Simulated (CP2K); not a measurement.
# Fluoroacetonitrile: bond lengths and angles

Fluoroacetonitrile (C₂H₂FN), its geometry optimised with PBE in CP2K. Hydrogen atoms carry no label.

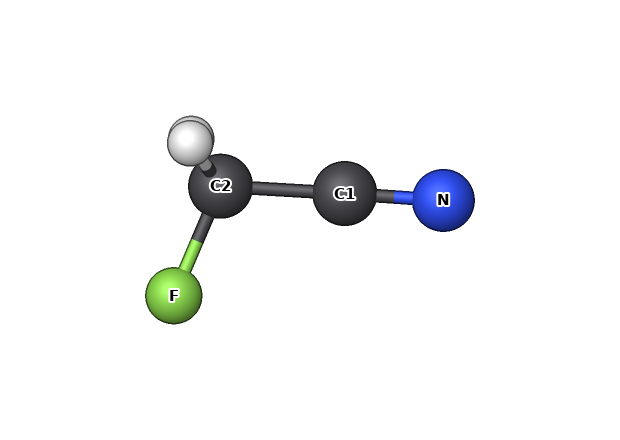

All atoms other than hydrogen lie in one plane, to within 0.01 Å. Among the bonds without hydrogen the shortest is an N–C bond with 1.163 Å, the longest a C–C bond with 1.463 Å.

| bond | length (Å) |
| --- | --- |
| N–C1 | 1.163 |
| C1–C2 | 1.463 |
| C2–F | 1.402 |

| angle | degrees |
| --- | --- |
| N–C1–C2 | 179.3 |
| C1–C2–F | 109.8 |

Measured cost: 2 min on 2 threads of Arm Neoverse V1, shared host (CP2K, relaxation, PBE, C2H2FN, 6 atoms, basis TZV2P-MOLOPT).
